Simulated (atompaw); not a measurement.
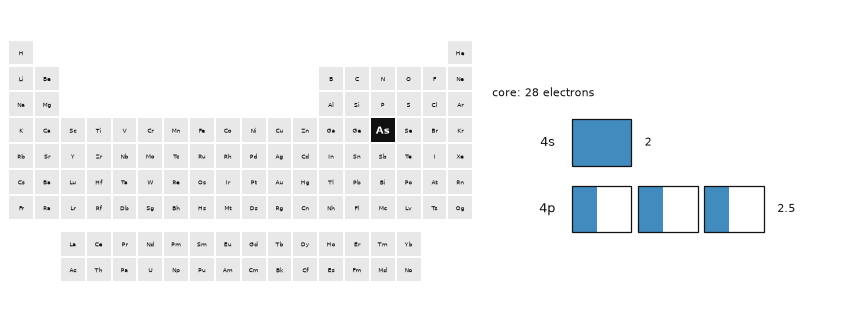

**Figure 1.** Left, the place of arsenic in the periodic table; right, the valence shells of the reference configuration: a box for each of the 2l + 1 orbitals, shaded by the share of the shell that is filled, with the electron count at the right.

# Run report: As, pseudopotential generation

Arsenic (As, Z = 33), core [Ar] 3d10, reference valence 4s2 4p2.5 (an ion of charge +0.5), valence charge 5. Level asked for: PAW (atompaw) potential, PBEsol, scalar-relativistic, made with atompaw 4.2.0.5.

## Input file
```
As 33
GGA-PBESOL scalarrelativistic loggrid 1500 logderivrange -3 5 201
4 4 3 0 0 0
4 1 2.5
0 0 0
c
c
c
v
c
c
v
c
2
2.20 1.60 1.90 1.45
y
0.15
n
y
-0.15
n
y
-0.1
n
custom rrkj vanderbiltortho sinc
3 1 troulliermartins
1.40
2.20
2.20
2.20
1.95
```

The lines that ask for output files, and the closing END, are left off the end of the input.

Hardware: 1 CPU thread, shared host.

Run as:
```bash
atompaw < As.input > As.log
```

## Output
```
 Completed calculations for As (AE)

 Exchange-correlation type: GGA, Perdew-Burke-Ernzerhof modified (PBEsol)

 Radial integration grid is logarithmic
 r0 =   2.5579037E-04 h =   8.4410822E-03   n =      1500 rmax =   8.0000000E+01

 Scalar relativistic calculation

 AEatom converged in  30 iterations
   nz     =  33.00
   delta  =       1.345302576763E-16

 All Electron Orbital energies:
  n  l      occupancy      energy
  1  0      2.0000000E+00 -8.6101655E+02
  2  0      2.0000000E+00 -1.0952811E+02
  3  0      2.0000000E+00 -1.4298472E+01
  4  0      2.0000000E+00 -1.3787107E+00
  2  1      6.0000000E+00 -9.6110096E+01
  3  1      6.0000000E+00 -1.0150249E+01
  4  1      2.5000000E+00 -6.6893718E-01
  3  2      1.0000000E+01 -3.3272873E+00

 Total energy
   Total                    :    -4518.15181835515796

 ---
 Completed calculations for As (SC)

 Exchange-correlation type: GGA, Perdew-Burke-Ernzerhof modified (PBEsol)

 Radial integration grid is logarithmic
 r0 =   2.5579037E-04 h =   8.4410822E-03   n =      1500 rmax =   8.0000000E+01

 Scalar relativistic calculation

 SCatom converged in   4 iterations
   nz     =  33.00
   delta  =       1.775451501101E-17

 Valence Electron Orbital energies:
  n  l      occupancy      energy
   4  0      2.0000000E+00 -1.3787107E+00
   4  1      2.5000000E+00 -6.6893718E-01

 Total energy
   Total                    :    -4518.15181835601834
   Valence                  :     -172.13381291333320

 PAW parameters:
       lmax =            2
         rc =    2.2132330134256661
        irc =         1075
   rc_shape =    1.6058440698246936
    rc_vloc =    1.9012202276975163
    rc_core =    1.4511256307929303
   Vloc: Norm-conserving Troullier-Martins with l= 3;e=   1.0000E+00
   Projector type: RRKJ pseudization + Vanderbilt ortho.
   Sinc^2 compensation charge shape zeroed at   1.6058E+00

 Number of basis functions     5
 No.   n  nodes  l      Energy         Cp coeff         Occ
  1    4    3    0   -0.1378711E+01 -0.1014774E+02  0.2000000E+01
  2  999    4    0    0.1500000E+00 -0.7391082E-03  0.0000000E+00
  3    4    2    1   -0.6689372E+00  0.5931043E+03  0.2500000E+01
  4  999    3    1   -0.1500000E+00  0.1369238E+03  0.0000000E+00
  5  999    1    2   -0.1000000E+00  0.3963766E+01  0.0000000E+00

 Eigenvalues of overlap operator (in the basis of projectors):
    1       -1.93359588E-06
    2        4.02934037E-01
    3        1.50032545E+01
    4        3.50388419E+01
    5        3.99373091E+02

The overlap operator has at least one negative eigenvalue!
It might be not positive definite...
Program is stopping.
This probably means that your projectors are too similar
or that your PAW basis is incomplete.
Advice: try to change your input parameters (f.i. : reference energies).
```

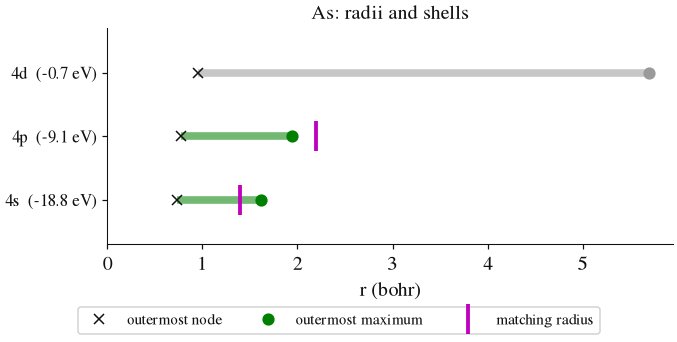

**Figure 2.** Outer shells of the all-electron reference atom: each bar runs from the outermost node (or the nucleus) to the outermost maximum of u(r); the tick is the radius chosen for the pseudo-wave. Shells without a tick have no pseudo-wave of their own. Levels, nodes and maxima are from ld1.x, scalar-relativistic.

- Radii against the shells: 4s: 1.40 bohr, between node and maximum; 4p: 2.20 bohr, outside the maximum.

## What the run reported

- outcome: ended with an error
- wall time: 2 s

## Diagnosis

The generator stopped with the message “atompaw: The overlap operator has at least one negative eigenvalue!”. In words: the overlap operator built from these waves and projectors is not positive definite.
